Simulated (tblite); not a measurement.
**Run report: C3H15PSi3, geometry relaxation**

System: C3H15PSi3, SMILES CCC[SiH2]P([SiH3])[SiH3].
Method: GFN2-xTB geometry optimisation, gas phase (tblite 0.8.0).

It belongs to a series of runs on one base structure; here: H on Si replaced by nPr.

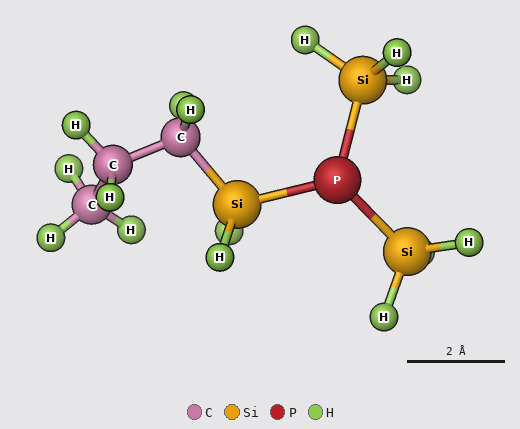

*The structure as given in the input (ball-and-stick view, seen at a tilt).*

## Input
```
{"job": {"kind": "relax", "xc": "GFN2-xTB", "basis": "xTB"}, "charge": 0, "multiplicity": 1}
C     -3.263800    -0.174800    -0.332500
C     -2.604000     0.665200     0.722900
C     -1.155400     1.012200     0.403000
Si    -0.213700    -0.551600     0.199300
P      1.944100    -0.325400     0.364900
Si     3.105600    -2.049800    -0.288200
Si     2.702800     1.604200    -0.347800
H     -4.167100    -0.709800     0.051300
H     -2.570400    -0.847300    -0.855400
H     -3.691600     0.579400    -1.059600
H     -3.232000     1.593000     0.805200
H     -2.671900     0.072500     1.661300
H     -1.088600     1.584700    -0.535400
H     -0.784300     1.617400     1.263500
H     -0.576600    -1.167600    -1.065200
H     -0.624900    -1.507900     1.287700
H      3.237600    -2.211900    -1.726900
H      2.473400    -3.293200     0.214000
H      4.463200    -1.995700     0.307500
H      3.501000     1.394100    -1.544900
H      3.592700     2.152100     0.690200
H      1.613300     2.579600    -0.616500
```

The first line tells a small driver script what to run in tblite; the rest is the geometry in Å.

Machine: 1 CPU thread, shared host.

Run as:
```bash
OMP_NUM_THREADS=1 python <driver script> task.json out
```

## Output
```
step      E/eV     max force
  0    -592.29144    2.236
  1    -592.49054    0.831
  2    -592.57514    0.807
  3    -592.62661    0.677
  4    -592.67452    0.434
  5    -592.70188    0.335
  6    -592.71988    0.290
  7    -592.73377    0.267
  8    -592.74929    0.252
  9    -592.76747    0.270
 10    -592.78433    0.271
 11    -592.79664    0.256
 12    -592.80658    0.267
 13    -592.81710    0.225
 14    -592.82903    0.377
 15    -592.84143    0.430
 16    -592.85208    0.301
 17    -592.86099    0.217
 18    -592.86989    0.185
 19    -592.87907    0.312
 20    -592.88741    0.303
 21    -592.89406    0.170
 22    -592.89947    0.188
 23    -592.90499    0.211
 24    -592.91151    0.298
 25    -592.91751    0.236
 26    -592.92151    0.172
 27    -592.92439    0.160
 28    -592.92763    0.157
 29    -592.93105    0.165
 30    -592.93358    0.093
 31    -592.93503    0.079
 32    -592.93606    0.092
 33    -592.93725    0.094
 34    -592.93859    0.077
 35    -592.93981    0.072
 36    -592.94081    0.063
 37    -592.94175    0.074
 38    -592.94271    0.063
 39    -592.94364    0.064
 40    -592.94447    0.079
 41    -592.94531    0.071
 42    -592.94632    0.076
 43    -592.94752    0.080
 44    -592.94868    0.064
 45    -592.94960    0.058
 46    -592.95033    0.054
 47    -592.95094    0.062
 48    -592.95149    0.055
 49    -592.95198    0.046
 50    -592.95248    0.050
 51    -592.95297    0.052
 52    -592.95390    0.080
 53    -592.95489    0.075
 54    -592.95577    0.054
 55    -592.95642    0.059
 56    -592.95710    0.055
 57    -592.95791    0.063
 58    -592.95875    0.065
 59    -592.95945    0.063
 60    -592.96006    0.057
 61    -592.96068    0.064
 62    -592.96133    0.066
 63    -592.96197    0.051
 64    -592.96253    0.049
 65    -592.96297    0.051
 66    -592.96360    0.055
 67    -592.96420    0.056
 68    -592.96471    0.051
 69    -592.96507    0.042
 70    -592.96535    0.033
 71    -592.96558    0.030
 72    -592.96579    0.041
 73    -592.96601    0.038
 74    -592.96625    0.038
 75    -592.96649    0.033
 76    -592.96669    0.028
 77    -592.96685    0.030
 78    -592.96702    0.029
 79    -592.96722    0.030
 80    -592.96746    0.032
 81    -592.96774    0.033
 82    -592.96805    0.034
 83    -592.96838    0.037
 84    -592.96874    0.040
 85    -592.96918    0.054
 86    -592.96979    0.066
 87    -592.97066    0.066
 88    -592.97172    0.076
 89    -592.97268    0.062
 90    -592.97342    0.059
 91    -592.97379    0.070
 92    -592.97446    0.060
 93    -592.97499    0.049
 94    -592.97617    0.056
 95    -592.97664    0.066
 96    -592.97777    0.075
 97    -592.97889    0.070
 98    -592.98021    0.076
 99    -592.98109    0.067
100    -592.98115    0.099
101    -592.98224    0.065
102    -592.98276    0.055
103    -592.98455    0.062
104    -592.98560    0.083
105    -592.98675    0.086
106    -592.98749    0.054
107    -592.98811    0.050
108    -592.98859    0.063
109    -592.98928    0.061
110    -592.98998    0.053
111    -592.99067    0.059
112    -592.99111    0.062
113    -592.99185    0.070
114    -592.99239    0.053
115    -592.99315    0.054
116    -592.99355    0.059
117    -592.99406    0.045
118    -592.99444    0.043
119    -592.99481    0.047
120    -592.99512    0.045
121    -592.99536    0.033
122    -592.99552    0.032
123    -592.99564    0.027
124    -592.99576    0.031
125    -592.99588    0.022
126    -592.99597    0.020
127    -592.99604    0.022
128    -592.99610    0.022
129    -592.99620    0.020
130    -592.99630    0.021
131    -592.99643    0.023
132    -592.99657    0.029
133    -592.99670    0.029
134    -592.99681    0.019
135    -592.99689    0.018
136    -592.99695    0.016
137    -592.99702    0.022
138    -592.99712    0.020
139    -592.99721    0.017
140    -592.99727    0.016
141    -592.99732    0.016
142    -592.99736    0.017
143    -592.99741    0.017
144    -592.99748    0.021
145    -592.99754    0.019
146    -592.99759    0.016
147    -592.99763    0.014
148    -592.99766    0.009
```

## Trajectory as extended XYZ (Å, eV, eV/Å), 5 of the 149 frames kept, from step=0 to step=148
```
22
Properties=species:S:1:pos:R:3:forces:R:3 step=0 energy=-592.29144
C    -3.2638   -0.1748   -0.3325   -1.5540   0.6240  -1.4820
C    -2.6040    0.6652    0.7229   -0.5870   0.1570   0.7590
C    -1.1554    1.0122    0.4030   -0.5900   1.2220   0.6650
Si   -0.2137   -0.5516    0.1993    0.2550  -1.6330   0.4380
P     1.9441   -0.3254    0.3649    0.2750   0.2660   0.8570
Si    3.1056   -2.0498   -0.2882    0.4280  -0.9350   0.1340
Si    2.7028    1.6042   -0.3478    0.0230   0.6200  -0.1130
H    -4.1671   -0.7098    0.0513    0.9470   0.1820  -0.2130
H    -2.5704   -0.8473   -0.8554   -0.7270   0.2480   0.3620
H    -3.6916    0.5794   -1.0596    0.5110  -1.0910   0.1360
H    -3.2320    1.5930    0.8052    0.6590  -0.6390   0.4000
H    -2.6719    0.0725    1.6613    0.2900   0.7230  -0.2300
H    -1.0886    1.5847   -0.5354   -0.1360   0.1340   0.4840
H    -0.7843    1.6174    1.2635   -0.0220  -0.1740  -0.8010
H    -0.5766   -1.1676   -1.0652    0.1630  -0.2490  -0.3880
H    -0.6249   -1.5079    1.2877    0.2770   0.3010  -0.3890
H     3.2376   -2.2119   -1.7269    0.0060   0.1090  -0.2760
H     2.4734   -3.2932    0.2140   -0.0220   0.3960  -0.0460
H     4.4632   -1.9957    0.3075   -0.3470   0.2040  -0.1230
H     3.5010    1.3941   -1.5449    0.0690  -0.0080  -0.2220
H     3.5927    2.1521    0.6902   -0.1460  -0.0960  -0.0450
H     1.6133    2.5796   -0.6165    0.2270  -0.3620   0.0920
22
Properties=species:S:1:pos:R:3:forces:R:3 step=37 energy=-592.94175
C    -3.3725   -0.0772   -0.3630    0.0170   0.0270   0.0200
C    -2.5974    0.6218    0.7446    0.0300   0.0140   0.0300
C    -1.1479    0.9129    0.3619    0.0020   0.0060   0.0090
Si   -0.0843   -0.6587    0.1895   -0.0200   0.0630  -0.0330
P     2.0120   -0.2471    0.8329    0.0510  -0.0270  -0.0360
Si    3.0464   -1.9317   -0.1875   -0.0210   0.0360  -0.0150
Si    2.7035    1.5346   -0.3181   -0.0090  -0.0360  -0.0050
H    -4.3611   -0.3566   -0.0037    0.0110  -0.0170  -0.0530
H    -2.8453   -0.9732   -0.6831   -0.0560   0.0080   0.0200
H    -3.4946    0.5790   -1.2225    0.0400  -0.0170   0.0010
H    -3.0991    1.5603    0.9978   -0.0190  -0.0010  -0.0280
H    -2.6141   -0.0046    1.6383    0.0230  -0.0010   0.0190
H    -1.1326    1.4746   -0.5758   -0.0140  -0.0040   0.0390
H    -0.7071    1.5639    1.1219    0.0030  -0.0330  -0.0130
H    -0.1595   -1.1743   -1.1869    0.0100  -0.0170  -0.0130
H    -0.5397   -1.7132    1.1025   -0.0050  -0.0050  -0.0050
H     2.9756   -1.8060   -1.6480    0.0000  -0.0190   0.0250
H     2.3810   -3.1646    0.2261    0.0100   0.0200   0.0090
H     4.4476   -1.9153    0.2255   -0.0130   0.0230   0.0200
H     3.3542    1.1450   -1.5721   -0.0070   0.0080   0.0080
H     3.6528    2.2422    0.5399    0.0040  -0.0320  -0.0060
H     1.5718    2.4075   -0.6218   -0.0370   0.0040   0.0080
22
Properties=species:S:1:pos:R:3:forces:R:3 step=74 energy=-592.96625
C    -3.3362   -0.0814   -0.3621   -0.0150   0.0030  -0.0120
C    -2.6040    0.6344    0.7635   -0.0050   0.0010  -0.0070
C    -1.1414    0.9123    0.4305   -0.0050  -0.0080   0.0030
Si   -0.1077   -0.6530    0.1045    0.0270  -0.0080   0.0260
P     1.9757   -0.2605    0.8018    0.0090  -0.0110  -0.0160
Si    3.0861   -1.9355   -0.1447   -0.0060   0.0050   0.0180
Si    2.6384    1.5190   -0.3601   -0.0220  -0.0160   0.0100
H    -4.3964   -0.1628   -0.1313    0.0030  -0.0130  -0.0060
H    -2.9369   -1.0827   -0.5055    0.0150   0.0330  -0.0070
H    -3.2311    0.4686   -1.2954    0.0060  -0.0130   0.0180
H    -3.1079    1.5843    0.9666   -0.0020  -0.0150   0.0110
H    -2.6602    0.0299    1.6713   -0.0040   0.0120  -0.0110
H    -1.0987    1.5667   -0.4439    0.0020  -0.0070   0.0160
H    -0.6925    1.4675    1.2583    0.0070  -0.0090  -0.0160
H    -0.1710   -1.0489   -1.3110   -0.0050   0.0030  -0.0100
H    -0.5607   -1.7885    0.9173   -0.0030   0.0140  -0.0040
H     3.0078   -1.9070   -1.6084   -0.0020   0.0020   0.0050
H     2.4928   -3.1755    0.3492    0.0000   0.0150   0.0000
H     4.4828   -1.8164    0.2706   -0.0230   0.0170  -0.0040
H     3.1392    1.1653   -1.6896   -0.0030  -0.0080  -0.0220
H     3.7023    2.1468    0.4190    0.0220  -0.0050   0.0000
H     1.5092    2.4368   -0.5023    0.0040   0.0070   0.0080
22
Properties=species:S:1:pos:R:3:forces:R:3 step=111 energy=-592.99067
C    -3.2940   -0.0525   -0.4707    0.0250  -0.0110  -0.0010
C    -2.6382    0.5811    0.7477   -0.0210   0.0170  -0.0010
C    -1.1634    0.9040    0.5259   -0.0200  -0.0200   0.0000
Si   -0.1002   -0.6230    0.1286    0.0320   0.0370  -0.0050
P     1.9608   -0.1985    0.8718   -0.0070  -0.0110  -0.0170
Si    3.0948   -1.8820   -0.0243    0.0190  -0.0300  -0.0340
Si    2.6126    1.4749   -0.4385    0.0010  -0.0370   0.0020
H    -4.3472   -0.2518   -0.2826    0.0170   0.0320   0.0090
H    -2.8051   -0.9908   -0.7138    0.0030  -0.0580  -0.0080
H    -3.2160    0.6020   -1.3355    0.0010   0.0360   0.0110
H    -3.1703    1.5027    0.9970   -0.0290   0.0180   0.0290
H    -2.7323   -0.0951    1.6004   -0.0070   0.0020  -0.0250
H    -1.0761    1.6419   -0.2763    0.0110  -0.0310   0.0270
H    -0.7653    1.3729    1.4304   -0.0210   0.0200  -0.0430
H    -0.1300   -0.9440   -1.3087    0.0090   0.0000   0.0200
H    -0.5577   -1.7993    0.8740    0.0090  -0.0310   0.0080
H     2.9050   -1.9585   -1.4768    0.0110  -0.0110   0.0130
H     2.6208   -3.1192    0.5891   -0.0160   0.0090   0.0160
H     4.5097   -1.6611    0.2700   -0.0180   0.0120   0.0010
H     2.4923    1.1451   -1.8620    0.0020   0.0180  -0.0100
H     4.0111    1.7360   -0.1089    0.0150   0.0140  -0.0100
H     1.7783    2.6348   -0.1386   -0.0180   0.0220   0.0170
22
Properties=species:S:1:pos:R:3:forces:R:3 step=148 energy=-592.99766
C    -3.2811   -0.0237   -0.5159    0.0020   0.0020  -0.0020
C    -2.6498    0.5481    0.7448    0.0010   0.0030   0.0000
C    -1.1721    0.8795    0.5603    0.0000   0.0070  -0.0010
Si   -0.0836   -0.6271    0.1571   -0.0050  -0.0020   0.0040
P     1.9850   -0.1741    0.8540    0.0030  -0.0080   0.0010
Si    3.1006   -1.8934    0.0033   -0.0030   0.0060  -0.0020
Si    2.5993    1.4976   -0.4745    0.0010   0.0020   0.0030
H    -4.3466   -0.1868   -0.3685    0.0050   0.0000  -0.0020
H    -2.8190   -0.9722   -0.7771    0.0000   0.0030   0.0040
H    -3.1513    0.6620   -1.3504    0.0000   0.0010   0.0000
H    -3.1872    1.4568    1.0314   -0.0050  -0.0010   0.0000
H    -2.7596   -0.1691    1.5604   -0.0030  -0.0040  -0.0020
H    -1.0724    1.6256   -0.2319    0.0070   0.0010   0.0040
H    -0.7967    1.3467    1.4743   -0.0030  -0.0010  -0.0030
H    -0.1228   -0.9506   -1.2785    0.0010  -0.0010  -0.0030
H    -0.5030   -1.8184    0.9030   -0.0010  -0.0050   0.0070
H     2.8846   -2.0528   -1.4375    0.0000  -0.0040   0.0030
H     2.6333   -3.0861    0.7045    0.0030   0.0010  -0.0040
H     4.5176   -1.6484    0.2605    0.0040   0.0020  -0.0010
H     2.2784    1.2594   -1.8853    0.0000  -0.0050  -0.0020
H     4.0440    1.6555   -0.3223   -0.0030   0.0020  -0.0020
H     1.8918    2.6908   -0.0134   -0.0030   0.0010  -0.0010
```

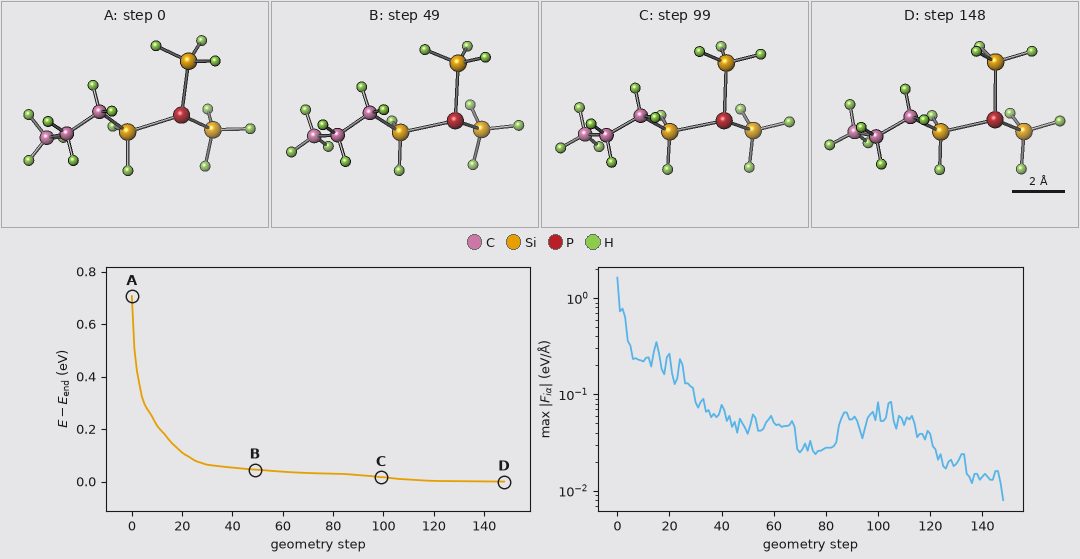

*Frames of the relaxation (ball-and-stick view, seen at a tilt) above the curves, on which the letters mark them (steps are counted from 0).*

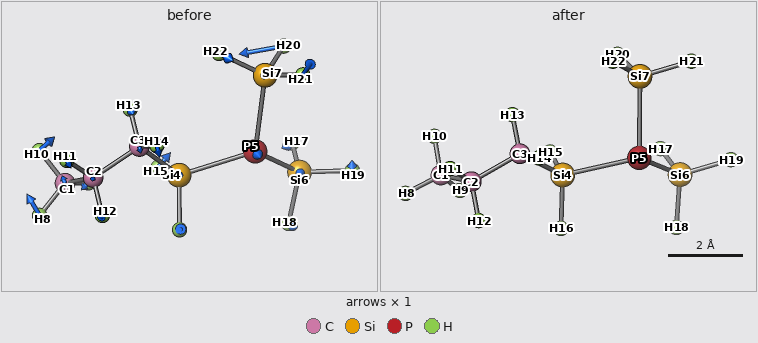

*Before (left) and after (right) the relaxation, at one scale (ball-and-stick view, seen at a tilt). The blue arrows give the displacements, at true length.*

The largest move after the best rigid fit is that of H20, 1.28 Å. By element the largest moves are H 1.28 Å, P 0.51 Å, Si 0.33 Å, C 0.24 Å. Among the contacts that change: C3–Si4 1.837 → 1.902 Å, Si4–P5 2.176 → 2.229 Å, C1–H10 1.132 → 1.088 Å, P5–Si6 2.179 → 2.219 Å. Among the angles that change: Si4–P5–Si6 115.1° → 100.9°, Si6–P5–Si7 114.5° → 102.4°, Si4–P5–Si7 114.2° → 102.9°. After 148 geometry steps the energy has fallen by 0.706 eV. Largest force component: 1.6 eV/Å at the start, 0.008 eV/Å at the end. (Atoms are counted from 1 in the order of the input.)

## Summary

- outcome: converged
- total energy: −592.9977 eV
- wall time: 2.9 s
- peak memory: 0.18 GiB

Hardware: one thread of Arm Neoverse N1. The machine was shared with other jobs.
